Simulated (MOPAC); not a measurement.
**BH$_{2}$F: geometry relaxation**

System: BH$_{2}$F.
Method: AM1, closed shell (MOPAC 23.2.5).

The atoms were displaced at random from an optimised geometry.

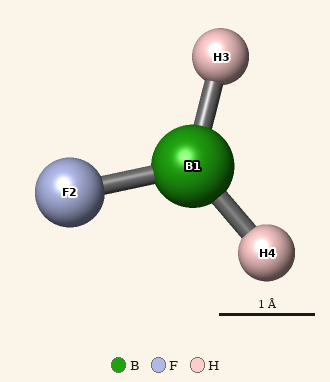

Figure 1. The structure as given in the input (ball-and-stick view, seen on its broad side; atoms are numbered from 1 in the order of the input). Bond lengths as drawn: B–F 1.33 Å and B–H 1.20 Å.

Summary:

```json
{"quantity": "outcome", "value": "converged"}
{"quantity": "total energy", "value": "−21.446215 hartree"}
{"quantity": "dispersion energy", "value": "0.000000 hartree"}
{"quantity": "heat of formation", "value": "−82.05 kcal/mol"}
{"quantity": "basis functions", "value": "10"}
{"quantity": "largest force", "value": "0.000 eV/Å"}
{"quantity": "HOMO", "value": "−11.06 eV"}
{"quantity": "LUMO", "value": "1.86 eV"}
{"quantity": "dipole moment", "value": "0.46 D"}
{"quantity": "hardware", "value": "1 thread of Arm Neoverse V1, 24 GiB of memory available, shared host"}
{"quantity": "peak memory", "value": "0.072 GiB"}
```

Notes:

MOPAC's energies along a path are heats of formation.

Input file (job.mop):
```
PRECISE CYCLES=300 EF DISP GNORM=0.02 GRADIENTS AM1 AUX(PRECISION=6) THREADS=1
BFH2, AM1

B     -0.030307    -0.002237    -0.040639
F      1.061203    -0.304089     0.653586
H     -1.006067    -0.660305     0.181928
H      0.035582     0.888020    -0.839389
```

Command:
```bash
mopac job.mop
```

The program's output:
```
MOPAC v23.2.5
AM1 CALCULATION RESULTS

 *  AM1        - The AM1 Hamiltonian to be used
 *  PRECISE    - TIGHTER CRITERIA TO BE USED
 *  EF         - USE EF ROUTINE FOR MINIMUM SEARCH
 *  THREADS=1  - MULTI-THREADING NOT USED
 *  CYCLES=    - DO A MAXIMUM OF 300 STEPS
 *  GNORM      - EXIT WHEN GRADIENT NORM DROPS BELOW 0.020
 *  AUX        - OUTPUT AUXILIARY INFORMATION
 *  GRADIENTS  - ALL GRADIENTS TO BE PRINTED
 *  DISP       - PRINT DISPERSION AND HYDROGEN BOND ENERGIES
PRECISE CYCLES=300 EF DISP GNORM=0.02 GRADIENTS AM1 AUX(PRECISION=6) THREADS=1
 BFH2, AM1

   ATOM   CHEMICAL          X               Y               Z
  NUMBER   SYMBOL      (ANGSTROMS)     (ANGSTROMS)     (ANGSTROMS)

     1       B         -0.03030700  *  -0.00223700  *  -0.04063900  *
     2       F          1.06120300  *  -0.30408900  *   0.65358600  *
     3       H         -1.00606700  *  -0.66030500  *   0.18192800  *
     4       H          0.03558200  *   0.88802000  *  -0.83938900  *

          CARTESIAN COORDINATES

    NO.       ATOM           X           Y           Z

     1         B         -0.0303     -0.0022     -0.0406
     2         F          1.0612     -0.3041      0.6536
     3         H         -1.0061     -0.6603      0.1819
     4         H          0.0356      0.8880     -0.8394

           Empirical Formula: H2 B F  =     4 atoms

      MOLECULAR POINT GROUP   :   C2v

      RHF CALCULATION, NO. OF DOUBLY OCCUPIED LEVELS = 6

          Geometry optimization using EF

          DIAGONAL MATRIX USED AS START HESSIAN
```

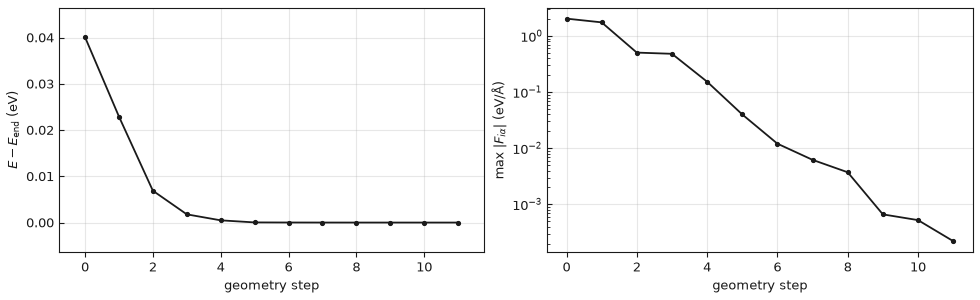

Figure 2. Progress of the relaxation, step by step (steps are counted from 0).

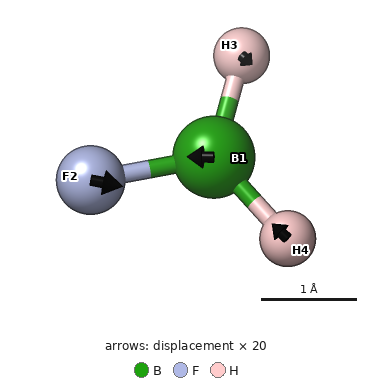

Figure 3. The starting structure with the displacements as black arrows, magnified 20 times (ball-and-stick view, seen at a tilt). The two geometries are laid on each other by the best rigid fit. The energy falls by 0.040 eV in 11 geometry steps. The largest force component goes from 2 to 0.00022 eV/Å. The atom that moves furthest after the best rigid fit is F2 (0.018 Å). By element the largest moves are F 0.018 Å, B 0.015 Å, H 0.012 Å. Distances before and after: B1–F2 1.328 → 1.299 Å. (Atoms are counted from 1 in the order of the input.)

```
 CYCLE:     1 TIME:   0.000 TIME LEFT:  2.00D  GRAD.:    81.512 HEAT: -81.12932
 CYCLE:     2 TIME:   0.008 TIME LEFT:  2.00D  GRAD.:    66.879 HEAT: -81.52515
 CYCLE:     3 TIME:   0.000 TIME LEFT:  2.00D  GRAD.:    22.454 HEAT: -81.89485
 CYCLE:     4 TIME:   0.000 TIME LEFT:  2.00D  GRAD.:    15.361 HEAT: -82.01258
 CYCLE:     5 TIME:   0.000 TIME LEFT:  2.00D  GRAD.:     5.282 HEAT: -82.04246
 CYCLE:     6 TIME:   0.000 TIME LEFT:  2.00D  GRAD.:     1.281 HEAT: -82.05285
 CYCLE:     7 TIME:   0.000 TIME LEFT:  2.00D  GRAD.:     0.538 HEAT: -82.05329
 CYCLE:     8 TIME:   0.000 TIME LEFT:  2.00D  GRAD.:     0.327 HEAT: -82.05348
 CYCLE:     9 TIME:   0.000 TIME LEFT:  2.00D  GRAD.:     0.149 HEAT: -82.05354
 CYCLE:    10 TIME:   0.000 TIME LEFT:  2.00D  GRAD.:     0.027 HEAT: -82.05356
 CYCLE:    11 TIME:   0.008 TIME LEFT:  2.00D  GRAD.:     0.021 HEAT: -82.05356
 CYCLE:    12 TIME:   0.000 TIME LEFT:  2.00D  GRAD.:     0.010 HEAT: -82.05356

     GRADIENT =  0.00963 IS LESS THAN CUTOFF =  0.02000

 -------------------------------------------------------------------------------
 PRECISE CYCLES=300 EF DISP GNORM=0.02 GRADIENTS AM1 AUX(PRECISION=6) THREADS=1
 BFH2, AM1

     GEOMETRY OPTIMISED USING EIGENVECTOR FOLLOWING (EF).
     SCF FIELD WAS ACHIEVED

                              AM1 CALCULATION

          FINAL HEAT OF FORMATION =        -82.05356 KCAL/MOL =    -343.31211 KJ/MOL

          TOTAL ENERGY            =     -13457.70336 KCAL/MOL = ELECTRONIC ENERGY + CORE-CORE REPULSION
          ENERGY OF ATOMS         =      13375.64979 KCAL/MOL
                              SUM =        -82.05356 KCAL/MOL
          DISPERSION ENERGY       =          0.00000 KCAL/MOL
                              SUM =        -82.05356 KCAL/MOL = FINAL HEAT OF FORMATION

          TOTAL ENERGY            =       -583.58125 EV
          ELECTRONIC ENERGY       =       -918.35517 EV
          CORE-CORE REPULSION     =        334.77392 EV
          COSMO AREA              =         63.70 SQUARE ANGSTROMS
          COSMO VOLUME            =         45.68 CUBIC ANGSTROMS

          GRADIENT NORM           =          0.00963          =       0.00481 PER ATOM
          IONIZATION POTENTIAL    =         11.060848 EV
          HOMO LUMO ENERGIES (EV) =        -11.061  1.861
          NO. OF FILLED LEVELS    =          6
          MOLECULAR WEIGHT        =         31.8242         POINT GROUP:  C2v

          MOLECULAR DIMENSIONS (Angstroms)

            Atom       Atom       Distance
            H     3    F     2     2.14034
            H     4    F     2     1.83635
            B     1    H     3     0.00000

          SCF CALCULATIONS        =         16

          WALL-CLOCK TIME         =      0.016 SECONDS
          COMPUTATION TIME        =      0.017 SECONDS

       FINAL  POINT  AND  DERIVATIVES

   PARAMETER     ATOM    TYPE            VALUE        GRADIENT
      1          1  B    CARTESIAN X    -0.018669     -0.004534  KCAL/ANGSTROM
      2          1  B    CARTESIAN Y    -0.010350      0.000566  KCAL/ANGSTROM
      3          1  B    CARTESIAN Z    -0.031635     -0.000327  KCAL/ANGSTROM
      4          2  F    CARTESIAN X     1.051407     -0.003261  KCAL/ANGSTROM
      5          2  F    CARTESIAN Y    -0.298318      0.001606  KCAL/ANGSTROM
      6          2  F    CARTESIAN Z     0.645251     -0.003568  KCAL/ANGSTROM
      7          3  H    CARTESIAN X    -1.006924      0.002706  KCAL/ANGSTROM
      8          3  H    CARTESIAN Y    -0.651709     -0.002110  KCAL/ANGSTROM
      9          3  H    CARTESIAN Z     0.176797      0.002429  KCAL/ANGSTROM
     10          4  H    CARTESIAN X     0.040857      0.005088  KCAL/ANGSTROM
     11          4  H    CARTESIAN Y     0.880940     -0.000062  KCAL/ANGSTROM
     12          4  H    CARTESIAN Z    -0.827557      0.001466  KCAL/ANGSTROM

   ATOM   CHEMICAL          X               Y               Z
  NUMBER   SYMBOL      (ANGSTROMS)     (ANGSTROMS)     (ANGSTROMS)

     1       B         -0.01866897  *  -0.01035005  *  -0.03163471  *
     2       F          1.05140659  *  -0.29831841  *   0.64525056  *
     3       H         -1.00692397  *  -0.65170895  *   0.17679685  *
     4       H          0.04085714  *   0.88094016  *  -0.82755725  *

                             CARTESIAN COORDINATES

   1    B       -0.018668974    -0.010350049    -0.031634714
   2    F        1.051406594    -0.298318412     0.645250557
   3    H       -1.006923968    -0.651708951     0.176796851
   4    H        0.040857136     0.880940164    -0.827557245

           Empirical Formula: H2 B F  =     4 atoms

      MOLECULAR POINT GROUP   :   C2v

                  EIGENVALUES
 -50.57693 -21.99249 -16.76050 -15.82498 -15.28297 -11.06085   1.86053   2.32553
   5.49063   6.84270

              NET ATOMIC CHARGES AND DIPOLE CONTRIBUTIONS

  ATOM NO.   TYPE          CHARGE      No. of ELECS.   s-Pop       p-Pop
    1          B           0.249918        2.7501     1.21316     1.53692
    2          F          -0.151244        7.1512     1.87206     5.27918
    3          H          -0.049335        1.0493     1.04934
    4          H          -0.049338        1.0493     1.04934
 DIPOLE           X         Y         Z       TOTAL
 POINT-CHG.    -0.557     0.150    -0.353     0.676
 HYBRID         0.174    -0.047     0.110     0.211
 SUM           -0.383     0.103    -0.242     0.465

          ATOMIC ORBITAL ELECTRON POPULATIONS

     Atom    s        px        py        pz
    1  B   1.21316   0.60007   0.50716   0.42969
    2  F   1.87206   1.65009   1.86887   1.76022
    3  H   1.04934
    4  H   1.04934

 *                    *
 * JOB ENDED NORMALLY *
 *                    *

 TOTAL JOB TIME:             0.02 SECONDS

 == MOPAC DONE ==
```

Trajectory as extended XYZ (Å, eV, eV/Å), 12 frames, from step=0 to step=11:
```
4
Properties=species:S:1:pos:R:3:forces:R:3 step=0 energy=-3.51810
B    -0.0303   -0.0022   -0.0406    1.9900  -0.6472   1.2883
F     1.0612   -0.3041    0.6536   -2.0441   0.6434  -1.3526
H    -1.0061   -0.6603    0.1819    0.0384   0.0929  -0.0472
H     0.0356    0.8880   -0.8394    0.0157  -0.0891   0.1115
4
Properties=species:S:1:pos:R:3:forces:R:3 step=1 energy=-3.53526
B    -0.0087   -0.0095   -0.0248   -1.7533   0.5044  -1.2238
F     1.0441   -0.2987    0.6419    1.5065  -0.3493   0.9215
H    -1.0051   -0.6587    0.1798    0.2342   0.1930  -0.0552
H     0.0380    0.8868   -0.8384    0.0127  -0.3480   0.3575
4
Properties=species:S:1:pos:R:3:forces:R:3 step=2 energy=-3.55130
B    -0.0165   -0.0086   -0.0374   -0.0849  -0.4643   0.5067
F     1.0492   -0.2983    0.6455    0.0823  -0.0100   0.0051
H    -1.0023   -0.6499    0.1828   -0.0329  -0.0125  -0.0424
H     0.0387    0.8734   -0.8157    0.0355   0.4868  -0.4695
4
Properties=species:S:1:pos:R:3:forces:R:3 step=3 energy=-3.55640
B    -0.0209   -0.0119   -0.0335    0.4825   0.1304   0.1212
F     1.0522   -0.2985    0.6463   -0.2531   0.0671  -0.1766
H    -1.0023   -0.6479    0.1778   -0.2295  -0.1522   0.0331
H     0.0400    0.8831   -0.8271    0.0001  -0.0453   0.0222
4
Properties=species:S:1:pos:R:3:forces:R:3 step=4 energy=-3.55770
B    -0.0173   -0.0091   -0.0326   -0.1535  -0.0329  -0.0204
F     1.0506   -0.2991    0.6458    0.0517   0.0122   0.0062
H    -1.0066   -0.6549    0.1803    0.0959   0.0820  -0.0414
H     0.0396    0.8836   -0.8301    0.0059  -0.0614   0.0557
4
Properties=species:S:1:pos:R:3:forces:R:3 step=5 energy=-3.55815
B    -0.0183   -0.0099   -0.0318   -0.0229   0.0019  -0.0118
F     1.0509   -0.2986    0.6453    0.0400   0.0001   0.0158
H    -1.0053   -0.6519    0.1776   -0.0219  -0.0064  -0.0021
H     0.0401    0.8810   -0.8280    0.0048   0.0044  -0.0018
4
Properties=species:S:1:pos:R:3:forces:R:3 step=6 energy=-3.55817
B    -0.0185   -0.0099   -0.0318    0.0101  -0.0079   0.0075
F     1.0512   -0.2986    0.6454   -0.0018   0.0092  -0.0080
H    -1.0059   -0.6520    0.1773   -0.0121  -0.0017  -0.0018
H     0.0402    0.8811   -0.8281    0.0037   0.0003   0.0024
4
Properties=species:S:1:pos:R:3:forces:R:3 step=7 energy=-3.55818
B    -0.0186   -0.0101   -0.0317    0.0062  -0.0047   0.0037
F     1.0513   -0.2985    0.6454   -0.0035   0.0060  -0.0059
H    -1.0064   -0.6519    0.1770   -0.0051  -0.0001  -0.0008
H     0.0404    0.8810   -0.8279    0.0024  -0.0012   0.0030
4
Properties=species:S:1:pos:R:3:forces:R:3 step=8 energy=-3.55818
B    -0.0187   -0.0105   -0.0316   -0.0037   0.0020  -0.0019
F     1.0515   -0.2983    0.6452    0.0004  -0.0022   0.0018
H    -1.0072   -0.6515    0.1766    0.0032  -0.0002   0.0009
H     0.0408    0.8809   -0.8274    0.0001   0.0004  -0.0008
4
Properties=species:S:1:pos:R:3:forces:R:3 step=9 energy=-3.55818
B    -0.0186   -0.0104   -0.0316   -0.0007   0.0001   0.0000
F     1.0514   -0.2983    0.6453   -0.0002   0.0002  -0.0004
H    -1.0070   -0.6516    0.1767    0.0003  -0.0003   0.0002
H     0.0407    0.8809   -0.8276    0.0007   0.0000   0.0001
4
Properties=species:S:1:pos:R:3:forces:R:3 step=10 energy=-3.55818
B    -0.0186   -0.0104   -0.0316   -0.0005   0.0001   0.0001
F     1.0514   -0.2983    0.6453   -0.0002   0.0002  -0.0003
H    -1.0070   -0.6516    0.1767    0.0001  -0.0002   0.0002
H     0.0407    0.8809   -0.8276    0.0005   0.0000   0.0001
4
Properties=species:S:1:pos:R:3:forces:R:3 step=11 energy=-3.55818
B    -0.0187   -0.0103   -0.0316    0.0002   0.0000   0.0000
F     1.0514   -0.2983    0.6453    0.0001  -0.0001   0.0002
H    -1.0069   -0.6517    0.1768   -0.0001   0.0001  -0.0001
H     0.0409    0.8809   -0.8276   -0.0002   0.0000  -0.0001
```

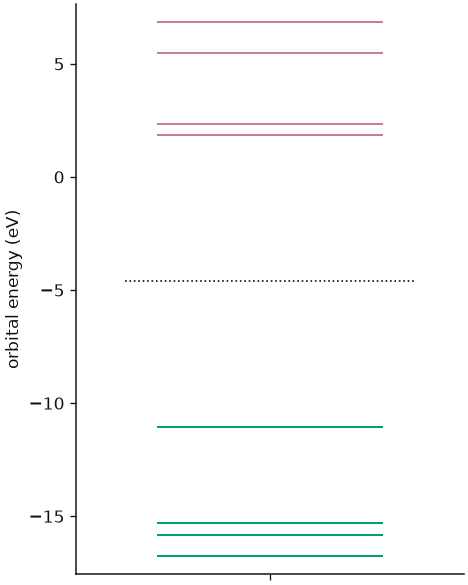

Figure 4. Orbital energies near the frontier; the dotted line parts filled from empty levels, and levels within 0.02 eV of each other stand side by side. Highest filled −11.06 eV, lowest empty 1.86 eV, 12.92 eV apart.
